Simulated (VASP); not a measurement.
# Run report: Sr$_{2}$Ga$_{2}$SnH$_{2}$, density-of-states run (part 1 of 2)

Sr$_{2}$Ga$_{2}$SnH$_{2}$ (defect cell, 7 atoms in the cell), computed with Kohn-Sham DFT of a periodic cell, PBE, VASP PAW PBE potentials, recommended, no spin polarisation (VASP 6.6.1).

The run did not end well.

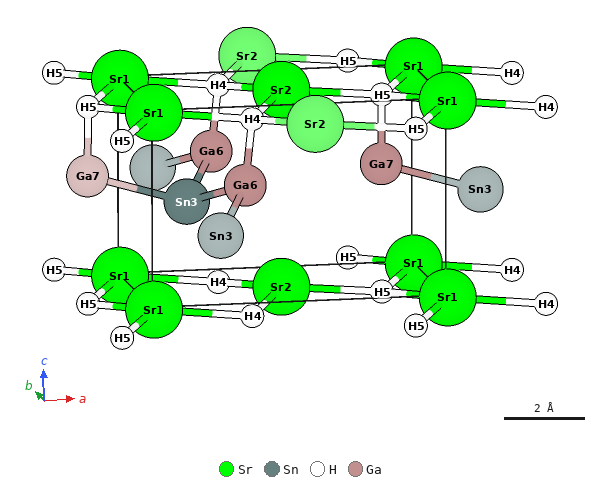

**Figure 1.** The input geometry (ball-and-stick view of the cell of the calculation, seen slightly off an axis; neighbours outside the cell are drawn fainter; atoms are numbered from 1 in the order of the input). An atom can appear more than once, as a periodic image. Near neighbours in the periodic cell (some may lie outside the picture): Sr has 3 H at 2.42 to 2.58 Å; Sn has 3 Ga at 2.48 to 2.64 Å; H has 1 Ga at 1.72 to 1.80 Å and 3 Sr at 2.42 to 2.58 Å; Ga has 1 H at 1.72 Å and 2 Sn at 2.48 to 2.64 Å; Ga has 1 H at 1.80 Å and 1 Sn at 2.63 Å.

INCAR
```
PREC = Accurate ; ENCUT = 520
EDIFF = 1E-7 ; ISMEAR = -1
SIGMA = 0.1 ; LREAL = F
LASPH = T ; NELM = 100
ALGO = Fast ; ISIF = 2
LWAVE = F ; LCHARG = T
GGA = PE ; NBANDS = 40
```

KPOINTS
```
Automatic mesh
0
Gamma
  3 4 4
  0.5 0 0.5
```

POSCAR
```
Sr2Ga2SnH2
1.0
    6.5090590000      3.7657150000      0.0045540000
   -2.1742950000      3.7736980000      0.0082110000
   -0.0021170000      0.0097560000      5.0408180000
Sr Sn H Ga
2 1 2 2
Direct
    0.0041240000      0.9779020000      0.9915540000
    0.4978760000      0.4963030000      0.9878440000
    0.1734350000      0.4779640000      0.4433900000
    0.3382680000      0.9759290000      0.9387840000
    0.8364070000      0.4680150000      0.9473300000
    0.3171250000      0.9985560000      0.6001870000
    0.8376050000      0.4932250000      0.5917340000
```

Hardware: 1 thread of Intel Xeon @ 2.50GHz (Skylake/Cascade Lake), 64 GiB of memory available, shared host.

Run as:
```bash
cat potpaw_PBE.64/Sr_sv/POTCAR potpaw_PBE.64/Sn_d/POTCAR potpaw_PBE.64/H/POTCAR potpaw_PBE.64/Ga_d/POTCAR > POTCAR
mpirun -np 1 vasp_std > vasp.out
```

OSZICAR
```
N       E                     dE             d eps       ncg     rms          rms(c)
DAV:   1     0.607609616349E+03    0.60761E+03   -0.29093E+04  2072   0.205E+03
DAV:   2     0.680536103576E+02   -0.53956E+03   -0.51661E+03  2000   0.582E+02
DAV:   3    -0.152264783154E+02   -0.83280E+02   -0.81807E+02  2208   0.181E+02
DAV:   4    -0.217625963028E+02   -0.65361E+01   -0.64982E+01  3072   0.455E+01
DAV:   5    -0.220516309879E+02   -0.28903E+00   -0.28870E+00  3080   0.772E+00    0.211E+01
RMM:   6    -0.212532469203E+02    0.79838E+00   -0.83720E-01  2733   0.451E+00    0.127E+01
RMM:   7    -0.210662341722E+02    0.18701E+00   -0.17844E+00  2794   0.499E+00    0.149E+00
RMM:   8    -0.210489636330E+02    0.17271E-01   -0.21345E-01  2880   0.217E+00    0.631E-01
RMM:   9    -0.210537249342E+02   -0.47613E-02   -0.65822E-02  3228   0.971E-01    0.507E-01
RMM:  10    -0.210547678075E+02   -0.10429E-02   -0.17957E-02  3575   0.508E-01    0.125E-01
[... 80 further cycles ...]
RMM:  91    -0.210582446552E+02   -0.22770E-06   -0.16632E-06  1442   0.449E-03    0.631E-03
RMM:  92    -0.210582447495E+02   -0.94354E-07   -0.16131E-06  1313   0.432E-03    0.602E-03
RMM:  93    -0.210582447918E+02   -0.42287E-07   -0.15209E-06  1371   0.442E-03    0.403E-03
RMM:  94    -0.210582448342E+02   -0.42435E-07   -0.14932E-06  1555   0.454E-03    0.152E-03
RMM:  95    -0.210582449331E+02   -0.98861E-07   -0.13591E-06  1353   0.436E-03    0.691E-04
RMM:  96    -0.210582450712E+02   -0.13806E-06   -0.13259E-06  1414   0.411E-03    0.196E-04
RMM:  97    -0.210582451730E+02   -0.10185E-06   -0.12213E-06  1297   0.388E-03    0.241E-04
RMM:  98    -0.210582452790E+02   -0.10598E-06   -0.12014E-06  1282   0.365E-03    0.271E-04
RMM:  99    -0.210582453777E+02   -0.98677E-07   -0.11058E-06  1224   0.352E-03    0.276E-04
RMM: 100    -0.210582454722E+02   -0.94530E-07   -0.10975E-06  1157   0.338E-03
   1 F= -.21058245E+02 E0= -.21042051E+02  d E =-.323880E-01
```

Parts of OUTCAR
```
PREC = Accurate
   ENCUT = 520
   EDIFF = 1E-7
   ISMEAR = -1
   LREAL = F
   LASPH = T
   NELM = 100
   ISIF = 2
   GGA = PE

 ion  position               nearest neighbor table
   1  0.004  0.978  0.992-   5 2.49   4 2.53   5 2.57   6 3.07   7 3.18   7 3.26   3 3.39   3 3.41
                             3 3.74   3 3.74   6 3.87   7 3.89   7 3.97   2 4.26   2 4.35   2 4.35
   2  0.498  0.496  0.988-   4 2.42   5 2.56   4 2.58   6 3.23   6 3.23   7 3.24   3 3.35   3 3.68
                             7 3.98   6 4.00   6 4.02   1 4.26   1 4.35   1 4.35   1 4.42
   3  0.173  0.478  0.443-   6 2.48   7 2.63   6 2.64   2 3.35   1 3.39   1 3.41   2 3.68   1 3.74
                             1 3.74
   4  0.338  0.976  0.939-   6 1.72   2 2.42   1 2.53   2 2.58
   5  0.836  0.468  0.947-   7 1.80   1 2.49   2 2.56   1 2.57
   6  0.317  0.999  0.600-   4 1.72   3 2.48   3 2.64   1 3.07   2 3.23   2 3.23   1 3.87   2 4.00
                             2 4.02
   7  0.838  0.493  0.592-   5 1.80   3 2.63   1 3.18   2 3.24   1 3.26   1 3.89   1 3.97   2 3.98

  LATTYP: Found a triclinic cell.
 ALAT       =     5.0408278854
 B/A-ratio  =     1.7949464535
 C/A-ratio  =     0.8639999974
 COS(alpha) =     0.0006271847
 COS(beta)  =     0.0037719144
 COS(gamma) =     0.5561129956

  Lattice vectors:

 A1 = (   0.0021170000,  -0.0097560000,  -5.0408180000)
 A2 = (   6.5111760000,   3.7559590000,  -5.0362640000)
 A3 = (   2.1742950000,  -3.7736980000,  -0.0082110000)

Analysis of symmetry for initial positions (statically):
=====================================================================
 Subroutine PRICEL returns:
 Original cell was already a primitive cell.

 Routine SETGRP: Setting up the symmetry group for a
 triclinic supercell.

 Subroutine GETGRP returns: Found  1 space group operations
 (whereof  1 operations were pure point group operations)
 out of a pool of  2 trial point group operations.

The static configuration has the point symmetry C_1 .

Analysis of symmetry for dynamics (positions and initial velocities):
=====================================================================
 Subroutine PRICEL returns:
 Original cell was already a primitive cell.

 Routine SETGRP: Setting up the symmetry group for a
 triclinic supercell.

 Subroutine GETGRP returns: Found  1 space group operations
 (whereof  1 operations were pure point group operations)
 out of a pool of  2 trial point group operations.

The dynamic configuration has the point symmetry C_1 .

 Subroutine INISYM returns: Found  1 space group operations
 (whereof  1 operations are pure point group operations),
 and found     1 'primitive' translations

----------------------------------------------------------------------------------------

                                     Primitive cell

  volume of cell :     165.0912

  direct lattice vectors                    reciprocal lattice vectors
     6.509059000  3.765715000  0.004554000     0.115223874  0.066388818 -0.000080098
    -2.174295000  3.773698000  0.008211000    -0.114980341  0.198744673 -0.000432939
    -0.002117000  0.009756000  5.040818000     0.000083196 -0.000383713  0.198381279

  length of vectors
     7.519872291  4.355275280  5.040827885     0.132981287  0.229608604  0.198381667

  position of ions in fractional coordinates (direct lattice)
     0.004124000  0.977902000  0.991554000
     0.497876000  0.496303000  0.987844000
     0.173435000  0.477964000  0.443390000
     0.338268000  0.975929000  0.938784000
     0.836407000  0.468015000  0.947330000
     0.317125000  0.998556000  0.600187000
     0.837605000  0.493225000  0.591734000

  ion indices of the primitive-cell ions
   primitive index   ion index
                 1           1
                 2           2
                 3           3
                 4           4
                 5           5
                 6           6
                 7           7

----------------------------------------------------------------------------------------

 KPOINTS: Automatic mesh

Automatic generation of k-mesh.
 Grid dimensions read from file:
 generate k-points for:    3    4    4

 Generating k-lattice:

  Cartesian coordinates                     Fractional coordinates (reciprocal lattice)
     0.038407958  0.022129606 -0.000026699     0.333333333 -0.000000000  0.000000000
    -0.028745085  0.049686168 -0.000108235    -0.000000000  0.250000000  0.000000000
     0.000020799 -0.000095928  0.049595320     0.000000000  0.000000000  0.250000000

  Length of vectors
     0.044327096  0.057402151  0.049595417

  Shift w.r.t. Gamma in fractional coordinates (k-lattice)
     0.500000000  0.000000000  0.500000000

 Subroutine IBZKPT returns following result:
 ===========================================

 Found     24 irreducible k-points:

 Following reciprocal coordinates:
            Coordinates               Weight
  0.166667  0.000000  0.125000      2.000000
  0.500000 -0.000000  0.125000      2.000000
 -0.166667 -0.000000  0.125000      2.000000
  0.166667  0.250000  0.125000      2.000000
  0.500000  0.250000  0.125000      2.000000
 -0.166667  0.250000  0.125000      2.000000
  0.166667  0.500000  0.125000      2.000000
  0.500000  0.500000  0.125000      2.000000
 -0.166667  0.500000  0.125000      2.000000
  0.166667 -0.250000  0.125000      2.000000
  0.500000 -0.250000  0.125000      2.000000
 -0.166667 -0.250000  0.125000      2.000000
  0.166667 -0.000000  0.375000      2.000000
  0.500000 -0.000000  0.375000      2.000000
 -0.166667 -0.000000  0.375000      2.000000
  0.166667  0.250000  0.375000      2.000000
  0.500000  0.250000  0.375000      2.000000
 -0.166667  0.250000  0.375000      2.000000
  0.166667  0.500000  0.375000      2.000000
  0.500000  0.500000  0.375000      2.000000
 -0.166667  0.500000  0.375000      2.000000
  0.166667 -0.250000  0.375000      2.000000
  0.500000 -0.250000  0.375000      2.000000
 -0.166667 -0.250000  0.375000      2.000000
   k-points           NKPTS =     24   k-points in BZ     NKDIM =     24   number of bands    NBANDS=     40
   number of dos      NEDOS =    301   number of ions     NIONS =      7
   total plane-waves  NPLWV =  71680
   dimension x,y,z NGX =    56 NGY =   32 NGZ =   40
   dimension x,y,z NGXF=   112 NGYF=   64 NGZF=   80
   ions per type =               2   1   2   2
   NGX,Y,Z   is equivalent  to a cutoff of  12.38, 12.21, 13.19 a.u.
   NGXF,Y,Z  is equivalent  to a cutoff of  24.76, 24.43, 26.38 a.u.
 SYSTEM =  unknown system
   PREC   = accura    normal or accurate (medium, high low for compatibility)
   ISTART =      0    job   : 0-new  1-cont  2-samecut
   ICHARG =      2    charge: 1-file 2-atom 10-const
   ISPIN  =      1    spin polarized calculation?
   LNONCOLLINEAR =      F non collinear calculations
   LSORBIT =      F    spin-orbit coupling
   LASPH  =      T    aspherical Exc in radial PAW
   ENCUT  =  520.0 eV  38.22 Ry    6.18 a.u.  13.98  8.10  9.37*2*pi/ulx,y,z
   NELM   =    100;   NELMIN=  2; NELMDL= -5     # of ELM steps
   EDIFF  = 0.1E-06   stopping-criterion for ELM
   LREAL  =      F    real-space projection
   EDIFFG = 0.1E-05   stopping-criterion for IOM
   NSW    =      0    number of steps for IOM
   IBRION =     -1    ionic relax: 0-MD 1-quasi-New 2-CG
   NFREE  =      0    steps in history (QN), initial steepest desc. (CG)
   ISIF   =      2    stress and relaxation
   ISYM   =      2    0-nonsym 1-usesym 2-fastsym
   POTIM  = 0.5000    time-step for ionic-motion
   TEBEG  =    0.0;   TEEND  =   0.0 temperature during run
   PSTRESS=    0.0 pullay stress
   NELECT =      62.0000    total number of electrons
   NUPDOWN=      -1.0000    fix difference up-down
   EMIN   =  10.00;   EMAX   =-10.00  energy-range for DOS
   EFERMI =   0.00;   METHOD = LEGACY
   ISMEAR =    -1;   SIGMA  =   0.10  broadening in eV -4-tet -1-fermi 0-gaus
   EFERMI_NEDOS =   21; number of points for ismear=-14 and -15
   IALGO  =     68    algorithm
   IMIX   =      4    mixing-type and parameters
     AMIX     =   0.40;   BMIX     =  1.00
     AMIX_MAG =   1.60;   BMIX_MAG =  1.00
  volume/ion in A,a.u.               =      23.58       159.16
  Fermi-wavevector in a.u.,A,eV,Ry     =   1.181129  2.232011 18.981031  1.395066
  Thomas-Fermi vector in A             =   2.317409
   LORBIT       =      0    0 simple, 1 ext, 2 COOP (PROOUT), +10 PAW based schemes
   GGA     = PE    functional components
   LHFCALC =     F    Hartree Fock is set to
   AEXX    =    0.0000 exact exchange contribution
   IVDW    =     0    specifies the selected vdW correction
   LEPSILON=     F    determine dielectric tensor
   LRPA    =     F    only Hartree local field effects (RPA)
 non-spin polarized calculation
 RMM-DIIS sequential band-by-band and
  energy-cutoff  :      520.00
  volume of cell :      165.09
 maximum number of plane-waves:      4462
   NGX = 27   NGY = 17   NGZ = 19

 number of electron      61.9999992 magnetization

 Free energy of the ion-electron system (eV)
  ---------------------------------------------------
  ext. energy  EPLUGINS =         0.00000000
  ---------------------------------------------------
  free energy    TOTEN  =       -21.05824547 eV

  energy without entropy =      -21.02585743  energy(sigma->0) =      -21.04205145

 E-fermi :   3.6671     XC(G=0):  -8.9062     alpha+bet : -9.2684

 val. band max:        3.4359396765   @ k =  -0.1667  -0.2500   0.3750
 cond. band min:       3.8216512332   @ k =   0.1667   0.0000   0.1250
 fundamental gap:      0.3857115567
 Fermi energy:         3.6671221236
```

Run time: the VASP run behind this (7 atoms in its input) lasted 19 min of wall time on one MPI rank of Intel Xeon Platinum 8259CL (Skylake/Cascade Lake). The machine was shared, so the time is rough.
